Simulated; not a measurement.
# Band structure of 2H-LaI₂ monolayer by spin

2H-LaI₂ monolayer, with a = 4.247 Å in the plane. Calculated with the PBE functional (a plane-wave cutoff of 420 eV and 12 × 12 × 1 k-points). The cell of 3 atoms carries a moment of 1.00 μB. Zero is the Fermi level, the same for both spins.

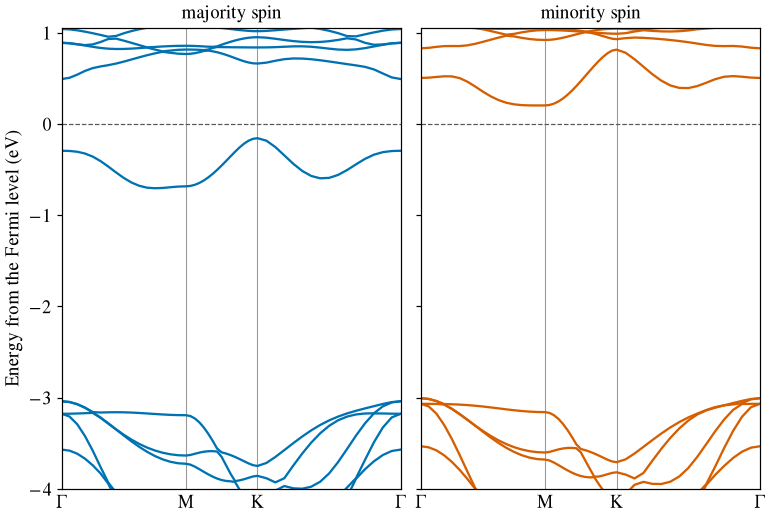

The majority spin has a gap of 0.65 eV at the Fermi level on these lines, from −0.16 to 0.49 eV. The minority spin has a gap of 3.21 eV at the Fermi level on these lines, from −3.01 to 0.20 eV. The bands are those of this one magnetic state; whether another order of the moments lies lower isn't tested here. Spin–orbit coupling is left out.

Cost of the run (SCF, bands and DOS, PBE-D3(BJ), spin-polarised, LaI2, 3 atoms, k-mesh 12×12×1, cutoff 420 eV): 24 s of wall time on 4 threads of Arm Neoverse V1, shared host.
